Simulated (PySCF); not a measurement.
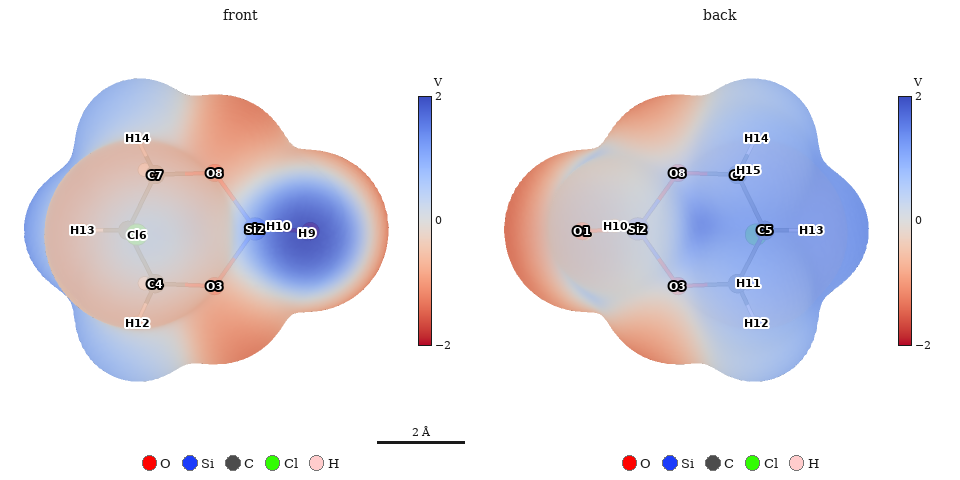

The picture shows: C₃H₇ClO₃Si. The electrostatic potential painted on the density surface at 0.001 e/bohr³, seen from the front and from behind; the colour scale runs from red (negative) to blue (positive).

Geometry: GFN2-xTB.

Theory: PySCF, PBE0/pcSseg-1, SCF density, gas phase, non-relativistic.

The calculation's input:

```
{"job": {"kind": "nmr", "xc": "PBE0", "basis": "pcSseg-1"}, "charge": 0, "multiplicity": 1}
O      2.762561     0.327170     0.956289
Si     1.542112     0.494054    -0.070406
O      0.962414    -0.961792    -0.539533
C     -0.380176    -1.134798    -0.863599
C     -1.324886    -0.441686     0.115033
Cl    -1.167154    -1.214361     1.715584
C     -1.020308     1.047872     0.253451
O      0.298398     1.302348     0.619231
H      2.650097    -0.131601     1.787110
H      2.090078     1.228998    -1.192864
H     -0.576492    -0.734968    -1.868517
H     -0.576599    -2.212397    -0.871924
H     -2.359913    -0.582322    -0.203785
H     -1.662817     1.489430     1.022925
H     -1.241730     1.532044    -0.708251
```

Run with:

```sh
OMP_NUM_THREADS=1 python probes_run.py task.json out
```

Describe the electrostatic potential map.

Answer. The most negative region (about −1.3 V) lies over O1, the most positive (about +1.9 V) over H9. O1 is a likely acceptor of a hydrogen bond.

The PBE0/pcSseg-1 NMR shielding run behind this (15 atoms in its input) took 67 s (wall time) on one thread of Arm Neoverse N1, with a peak memory of 0.83 GiB. The host was shared, so the time is rough.
